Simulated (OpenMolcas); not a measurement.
**A workflow on AlGeH4F (SMILES [F][AlH][GeH3])**

Aim: a single-point energy (HF/ANO-RCC-MB), then a single-point energy (CASSCF(2,2)/ANO-RCC-VDZP), then the energy along one coordinate (CASPT2(2,2)/ANO-RCC-VDZP), then an energy scan (SC-NEVPT2(2,2)/ANO-RCC-VDZP), then an energy scan (MC-PDFT[tPBE](2,2)/ANO-RCC-VDZP) of AlGeH4F. 

The calculation is run with OpenMolcas 26.06.

### Step 1. The structure to begin with

The species is AlGeH4F (7 atoms), meant as a singlet with charge 0. SMILES: `[F][AlH][GeH3]`. The shape is that of a PBE0-D4/def2-TZVP optimisation.

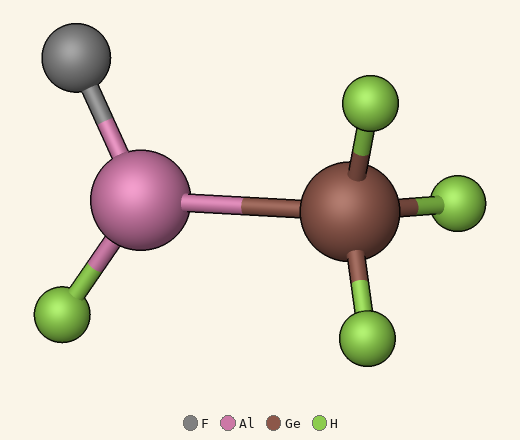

Viewed from a chosen angle; fluorine grey, aluminium pink, germanium brown, hydrogen green.

### Step 2. The energy at HF/ANO-RCC-MB (DKH2) (run 1)

geom.xyz reads:

```xyz
7

F     -2.002000    -1.487800     0.716500
Al    -0.491500    -1.327100     0.066600
Ge     0.428200     0.960300    -0.065100
H      0.204000    -2.659900    -0.422600
H      0.095700     1.599200    -1.428000
H     -0.136400     1.887000     1.024800
H      1.963300     0.960200     0.062300
```

step1.input reads:

```
&GATEWAY
Coord
geom.xyz
Basis
ANO-RCC-MB
Group
NoSym
&SEWARD
&SCF
PrOrbitals
0
&LOCALISATION
Occupied
Freeze
Pipek-Mezey
&LOCALISATION
FileOrb
$Project.LocOrb
Virtual
Pipek-Mezey
```

On the command line:

```sh
$ export MOLCAS_MEM=1860
$ pymolcas step1.input > step1.log
```

Log:

```text
--- Start Module: gateway ---
[...]
--- Stop Module: gateway /rc=_RC_ALL_IS_WELL_ ---
[...]
      Basis functions           36
[...]
       Convergence after   9 Iterations
[...]
::    Total SCF energy                              -2441.1814190373
[...]
      Total spin, S                                     0.0000000000
[...]
      Total electronic charge=   58.000000
      Total            charge=   -0.000000
[...]
      Dipole Moment (debye):
      Origin of the operator (angstrom)=   -0.1412    0.0703    0.0793
                   X=  1.2237E+00               Y= -3.4923E-01               Z= -5.5831E-01           Total=  1.3897E+00
      Quadrupole Moment (debye*angstrom):
[...]
--- Start Module: localisation ---
[...]
--- Stop Module: localisation /rc=_RC_ALL_IS_WELL_ ---
--- Start Module: localisation ---
[...]
--- Stop Module: localisation /rc=_RC_ALL_IS_WELL_ ---
[...]
```

Wall time 4.5 s (1 thread of Arm Neoverse V1, shared host); peak memory 0.41 GiB.

### Step 3. The energy at CASSCF(2,2)/ANO-RCC-VDZP (DKH2, RICD fitting) (run 2)

geom.xyz is that of step 2.

step2.input reads:

```
&gateway
coord = geom.xyz
basis = ANO-RCC-MB
group = NoSym
&seward
&rasscf
fileorb = $CurrDir/step1.LocOrb
alter = 2
1 26 29
1 30 36
spin = 1
nactel = 2 0 0
inactive = 28
ras2 = 2
orblisting = Nothing
>>> COPY $Project.RunFile RUNFIL1
>>> COPY $Project.RasOrb INPORB
&gateway
coord = geom.xyz
basis = ANO-RCC-VDZP
group = NoSym
ricd
&seward
>>> COPY $Project.RunFile RUNFIL2
&expbas
&rasscf
fileorb = $Project.ExpOrb
spin = 1
nactel = 2 0 0
inactive = 28
ras2 = 2
orblisting = Nothing
orbappear = Compact
```

On the command line:

```sh
$ export MOLCAS_MEM=1860
$ pymolcas step2.input > step2.log
```

Log:

```text
--- Start Module: gateway ---
[...]
      Basis functions           36
[...]
      Number of active orbitals                  2
[...]
      Spin quantum number                      0.0
[...]
      Active orbitals                            2
[...]
      Number of CSFs                             3
[...]
      Number of root(s) required                 1
[...]
      Convergence after  8 iterations
[...]
      printout of CI-coefficients larger than  0.05 for root  1
      energy=   -2441.196279
      conf/sym  11     Coeff  Weight
             1  20   0.99272 0.98550
             3  02  -0.12043 0.01450
      Natural orbitals and occupation numbers for root  1
      sym 1:   1.970993   0.029007
      ************************************************************************************************************************
      *                                                    Final results                                                     *
[...]
::    RASSCF root number  1 Total energy:  -2441.19627933
[...]
      Basis functions           79
[...]
      Convergence after 13 iterations
[...]
      Natural orbitals and occupation numbers for root  1
      sym 1:   1.977546   0.022454
      ************************************************************************************************************************
      *                                                    Final results                                                     *
[...]
::    RASSCF root number  1 Total energy:  -2441.34940574
[...]
      Total electronic charge=   58.000000
      Total            charge=   -0.000000
[...]
      Dipole Moment (debye):
      Origin of the operator (angstrom)=   -0.1412    0.0703    0.0793
                   X=  1.6441E+00               Y= -2.0260E-01               Z= -7.0631E-01           Total=  1.8008E+00
      Quadrupole Moment (debye*angstrom):
[...]
```

It took 12 s on 1 thread of Arm Neoverse V1, shared host; peak memory 0.41 GiB.

### Step 4. The energy along one coordinate at CASPT2(2,2)/ANO-RCC-VDZP (DKH2, RICD fitting, ipea shift 0.25 Eh, pt2 variant SS) (run 3)

step3.input reads:

```
>>> COPY $CurrDir/step2.RasOrb $Project.RasOrb
>>> ForEach K in (1, 2, 3, 4, 5, 6, 7, 8, 9)

&GATEWAY
  Coord = $CurrDir/point$K.xyz
  Basis = ANO-RCC-VDZP
  Group = NoSym
  RICD

&SEWARD

&RASSCF
  FileOrb = $Project.RasOrb
  Spin = 1
  Nactel = 2 0 0
  Inactive = 28
  Ras2 = 2
  OrbListing = Nothing
  OrbAppear = Compact

&CASPT2
  Imaginary = 0.2
  Frozen = 15
>>> EndDo
```

On the command line:

```sh
$ export MOLCAS_MEM=1860
$ pymolcas step3.input > step3.log
```

Log:

```text
[...]
      Basis functions           79
[...]
      Number of active orbitals                  2
[...]
      Spin quantum number                      0.0
[...]
      Active orbitals                            2
[...]
      Number of CSFs                             3
[...]
      Number of root(s) required                 1
[...]
      Convergence after 11 iterations
[...]
      printout of CI-coefficients larger than  0.05 for root  1
      energy=   -2441.340463
      conf/sym  11     Coeff  Weight
             1  20   0.99581 0.99164
             3  02  -0.09141 0.00836
      Natural orbitals and occupation numbers for root  1
      sym 1:   1.983288   0.016712
      ************************************************************************************************************************
      *                                                    Final results                                                     *
[...]
::    RASSCF root number  1 Total energy:  -2441.34046299
[...]
::    CASPT2 Root  1     Total energy:  -2441.86900985
[...]
      Convergence after 11 iterations
[...]
      Natural orbitals and occupation numbers for root  1
      sym 1:   1.977544   0.022456
      ************************************************************************************************************************
      *                                                    Final results                                                     *
[...]
      Convergence after 10 iterations
[...]
      Convergence after 10 iterations
[...]
      Convergence after 10 iterations
[...]
::    RASSCF root number  1 Total energy:  -2441.23210848
[...]
::    CASPT2 Root  1     Total energy:  -2441.75242013
[...]
      Convergence after  9 iterations
[...]
::    RASSCF root number  1 Total energy:  -2441.22829903
[...]
      Reference weight:           0.88068
[...]
::    CASPT2 Root  1     Total energy:  -2441.74801451
[...]
```

Wall time 76 s (1 thread of Arm Neoverse V1, shared host); peak memory 0.25 GiB.

The scan, from its lowest point:

| H4–Al2 (Å) | energy (kJ/mol) |
| --- | --- |
| 1.423 | 20.8 |
| 1.581 | 0.0 |
| 1.739 | 12.6 |
| 1.976 | 60.6 |
| 2.292 | 138.8 |
| 2.688 | 224.1 |
| 3.162 | 289.9 |
| 3.794 | 326.9 |
| 4.743 | 338.5 |

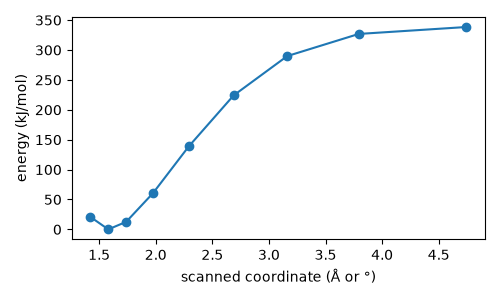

Energy along the scan.

### Step 5. An energy scan at SC-NEVPT2(2,2)/ANO-RCC-VDZP (DKH2, RICD fitting, pt2 variant SC-NEVPT2) (run 4)

step4.input reads:

```
>>> COPY $CurrDir/step2.RasOrb $Project.RasOrb
>>> ForEach K in (1, 2, 3, 4, 5, 6, 7, 8, 9)
&GATEWAY
COORD=$CurrDir/point$K.xyz
BASIS=ANO-RCC-VDZP
GROUP=NoSym
RICD
&SEWARD
&RASSCF
FILEORB=$Project.RasOrb
SPIN=1
NACTEL=2 0 0
INACTIVE=28
RAS2=2
ORBLISTING=Nothing
ORBAPPEAR=Compact
&CASPT2
SC-NEVPT2
FROZEN=15
>>> EndDo
```

On the command line:

```sh
$ export MOLCAS_MEM=1860
$ pymolcas step4.input > step4.log
```

Log:

```text
--- Start Module: gateway ---
[...]
      Basis functions           79
[...]
      Number of active orbitals                  2
[...]
      Spin quantum number                      0.0
[...]
      Active orbitals                            2
[...]
      Number of CSFs                             3
[...]
      Number of root(s) required                 1
[...]
      Convergence after 11 iterations
[...]
      printout of CI-coefficients larger than  0.05 for root  1
      energy=   -2441.340463
      conf/sym  11     Coeff  Weight
             1  20   0.99581 0.99164
             3  02  -0.09141 0.00836
      Natural orbitals and occupation numbers for root  1
      sym 1:   1.983288   0.016712
      ************************************************************************************************************************
      *                                                    Final results                                                     *
[...]
::    RASSCF root number  1 Total energy:  -2441.34046299
[...]
::    SC-NEVPT2 Root  1     Total energy:  -2441.86417573
[...]
      Convergence after 11 iterations
[...]
      Natural orbitals and occupation numbers for root  1
      sym 1:   1.977544   0.022456
      ************************************************************************************************************************
      *                                                    Final results                                                     *
[...]
      Convergence after 10 iterations
[...]
      Convergence after 10 iterations
[...]
      Convergence after 10 iterations
[...]
::    RASSCF root number  1 Total energy:  -2441.23210848
[...]
::    SC-NEVPT2 Root  1     Total energy:  -2441.75153296
[...]
      Convergence after  9 iterations
[...]
::    RASSCF root number  1 Total energy:  -2441.22829903
[...]
::    SC-NEVPT2 Root  1     Total energy:  -2441.74745986
[...]
```

Wall time 73 s (1 thread of Arm Neoverse V1, shared host); peak memory 0.25 GiB.

The scan, from its lowest point:

| H4–Al2 (Å) | energy (kJ/mol) |
| --- | --- |
| 1.423 | 21.8 |
| 1.581 | 0.0 |
| 1.739 | 11.6 |
| 1.976 | 58.2 |
| 2.292 | 134.8 |
| 2.688 | 218.4 |
| 3.162 | 282.4 |
| 3.794 | 317.5 |
| 4.743 | 328.2 |

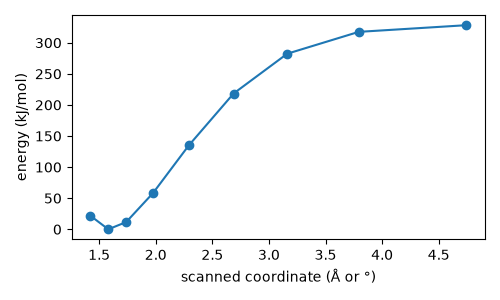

Energy along the scan.

### Step 6. An energy scan at MC-PDFT[tPBE](2,2)/ANO-RCC-VDZP (DKH2, RICD fitting) (run 5)

step5.inp reads:

```
>>> COPY $CurrDir/step2.RasOrb $Project.RasOrb
>>> ForEach K in (1, 2, 3, 4, 5, 6, 7, 8, 9)

&GATEWAY
  Coord=$CurrDir/point$K.xyz
  Basis=ANO-RCC-VDZP
  Group=NoSym
  RICD

&SEWARD

&RASSCF
  FileOrb=$Project.RasOrb
  Spin=1
  Nactel=2 0 0
  Inactive=28
  Ras2=2
  OrbListing=Nothing
  OrbAppear=Compact

&MCPDFT
  KSDFT=T:PBE
>>> EndDo
```

On the command line:

```sh
$ export MOLCAS_MEM=1860
$ pymolcas step5.inp > step5.log
```

Log:

```text
--- Start Module: gateway ---
[...]
      Basis functions           79
[...]
      Number of active orbitals                  2
[...]
      Spin quantum number                      0.0
[...]
      Active orbitals                            2
[...]
      Number of CSFs                             3
[...]
      Number of root(s) required                 1
[...]
      Convergence after 11 iterations
[...]
      printout of CI-coefficients larger than  0.05 for root  1
      energy=   -2441.340463
      conf/sym  11     Coeff  Weight
             1  20   0.99581 0.99164
             3  02  -0.09141 0.00836
      Natural orbitals and occupation numbers for root  1
      sym 1:   1.983288   0.016712
      ************************************************************************************************************************
      *                                                    Final results                                                     *
[...]
::    RASSCF root number  1 Total energy:  -2441.34046299
[...]
::    MCPDFT root number  1 Total energy:  -2443.48324480
[...]
      Convergence after 11 iterations
[...]
      Natural orbitals and occupation numbers for root  1
      sym 1:   1.977544   0.022456
      ************************************************************************************************************************
      *                                                    Final results                                                     *
[...]
      Convergence after 10 iterations
[...]
      Convergence after 10 iterations
[...]
      Convergence after 10 iterations
[...]
::    RASSCF root number  1 Total energy:  -2441.23210848
[...]
::    MCPDFT root number  1 Total energy:  -2443.36353505
[...]
      Convergence after  9 iterations
[...]
::    RASSCF root number  1 Total energy:  -2441.22829903
[...]
::    MCPDFT root number  1 Total energy:  -2443.35998622
[...]
```

Run time: 79 s. Hardware: 1 thread of Arm Neoverse V1, shared host; peak memory 0.25 GiB.

The scan, from its lowest point:

| H4–Al2 (Å) | energy (kJ/mol) |
| --- | --- |
| 1.423 | 21.8 |
| 1.581 | 0.0 |
| 1.739 | 11.5 |
| 1.976 | 58.1 |
| 2.292 | 136.1 |
| 2.688 | 224.2 |
| 3.162 | 295.8 |
| 3.794 | 336.1 |
| 4.743 | 345.4 |

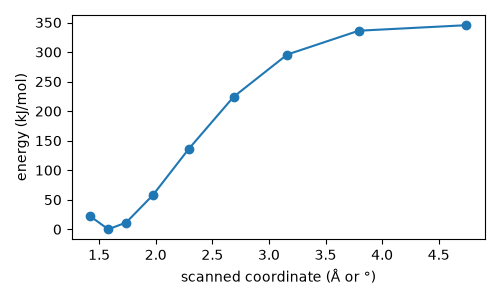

Energy along the scan.

### Step 7. What came out

```
                                                         quantity           value
                               run 1, HF/ANO-RCC-MB: total energy  -2441.18142 Eh
                              run 1, HF/ANO-RCC-MB: dipole moment          1.39 D
                                run 1, HF/ANO-RCC-MB: HOMO energy       -10.99 eV
                                run 1, HF/ANO-RCC-MB: LUMO energy         0.77 eV
                              run 1, HF/ANO-RCC-MB: HOMO–LUMO gap        11.76 eV
                    run 2, CASSCF(2,2)/ANO-RCC-VDZP: total energy  -2441.34941 Eh
  run 2, CASSCF(2,2)/ANO-RCC-VDZP: dipole moment (CASSCF density)          1.80 D
       run 3, CASPT2(2,2)/ANO-RCC-VDZP: lowest energy of the scan  -2441.87695 Eh
    run 4, SC-NEVPT2(2,2)/ANO-RCC-VDZP: lowest energy of the scan  -2441.87247 Eh
run 5, MC-PDFT[tPBE](2,2)/ANO-RCC-VDZP: lowest energy of the scan  -2443.49156 Eh
```

In words: Mulliken charges (run 1, HF/ANO-RCC-MB) run from -0.64 on F1 to +1.02 on Al2; they depend strongly on the basis. Mulliken charges (run 2, CASSCF(2,2)/ANO-RCC-VDZP) run from -0.65 on F1 to +0.71 on Ge3.
